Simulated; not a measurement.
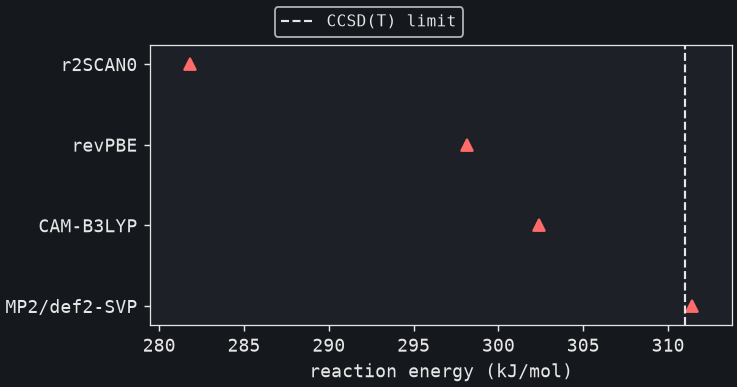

Electronic reaction energy of CH₉N₃Si (NC[SiH](N)N) → CH₂ ([CH2]) [triplet] + SiN₃H₇ (N[SiH](N)N) (SMILES in brackets) at several levels (functionals in def2-TZVPP unless a basis is named), isolated molecules at PBE0-D4 triple-zeta geometries, minima by their frequencies, no zero-point or thermal terms. The line is frozen-core CCSD(T) at the basis limit (MP2 extrapolated from triple and quadruple zeta, plus CCSD(T) less MP2 in a smaller set). The distance of MP2/def2-SVP to the limit includes basis error. The limit lies 9.8 kJ/mol from CCSD(T)/def2-TZVPP, so the line itself is uncertain by a part of that.

What do zero-point energy and temperature add?

Answer. Zero-point change −28.3 kJ/mol; at 298.15 K and 1 bar the CCSD(T) limit plus thermal terms gives an enthalpy of reaction of 288.5 and a free energy of 242.0 kJ/mol (harmonic PBE0-D4 modes, ideal gas).

Give the values.

Answer.
```
        level  kJ/mol  less CCSD(T) limit
      r2SCAN0   281.8               −29.2
       revPBE   298.1               −12.9
    CAM-B3LYP   302.4                −8.6
 MP2/def2-SVP   311.4                 0.4
CCSD(T) limit   311.0                 0.0
```

Known limits of this run: one conformer of each flexible molecule; other spin states of the triplet species weren't compared here.
